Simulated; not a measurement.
# Single-point calculation, with input and output: BH2Cl (charge −1)

The run: single-point calculation of BH2Cl, charge −1, multiplicity 2. Method and program: B3LYP/def2-TZVPP, UKS.

The geometry was optimised with wB97X-V/def2-SVP.

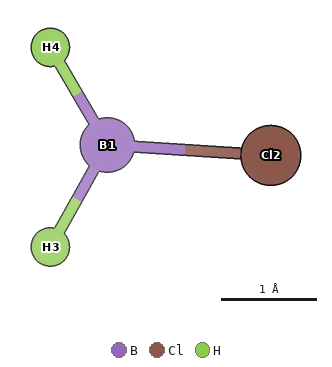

*The structure as given in the input (ball-and-stick view, seen at a tilt; atoms are numbered from 1 in the order of the input).*

Bond lengths as drawn: B–Cl 1.91 Å and B–H 1.23 Å.

## Results in brief

- outcome: converged
- total energy: −486.308361 hartree
- basis functions: 101
- ⟨S²⟩: 0.753
- SCF solution under orbital rotations: stable
- hardware: 1 thread of Arm Neoverse V1, 24 GiB of memory available, shared host
- wall time: 2.1 s
- peak memory: 0.15 GiB

## The input
```yaml
crystal:
  periodic: [false, false, false]
  atoms:
    - symbol: B
      position_ang: [-0.119854, -0.133032, -0.271247]
    - symbol: Cl
      position_ang: [1.436646, -0.381400, 0.802224]
    - symbol: H
      position_ang: [-1.145510, -0.496196, 0.303556]
    - symbol: H
      position_ang: [-0.115782, 0.950328, -0.854834]
basis:
  gaussian:
    orbitals: def2-TZVPP
hamiltonian:
  xc: {name: B3LYP}
total_charge: -1
magnetization:
  spin_polarized: true
  initial_magnetization: 1
```

Command:
```bash
dft run job.yaml --threads 1 --pin off --max-ram 3480MiB --events-out events.jsonl --progress --plain --runs-dir runs
```

## The program's output
```
Functional definition: B3LYP
  name "B3LYP"
  parameter a0 = 0.2
  parameter ax = 0.72
  parameter ac = 0.81
  exchange = (1 - a0 - ax)*slater_x + ax*b88_x + a0*exact_x
  correlation = (1 - ac)*vwn_rpa_c + ac*lyp_c
600 factors; their error is unknown
mean field evaluation 1: about -13229.5928 eV, gradient 2.4e1 eV
mean field evaluation 2: about -13228.6226 eV, gradient 2.9e1 eV
mean field evaluation 4: about -13233.0906 eV, gradient 1.5e0 eV
mean field evaluation 8: about -13233.1244 eV, gradient 3.0e-2 eV
mean field evaluation 16: about -13233.1244 eV, gradient 6.0e-5 eV
mean field -13233.12443355 eV, -486.3083531992 hartree, gradient 6.0e-5 eV, S^2 0.752674; 0 other end points of the search recorded, 0 dependent functions left out
reference -13233.12463925 eV, -486.3083607585 hartree; 13, 12 occupied and 88, 89 virtual orbitals, 600 factors
Total energy: -13233.12463925 eV, -486.3083607585 hartree
```
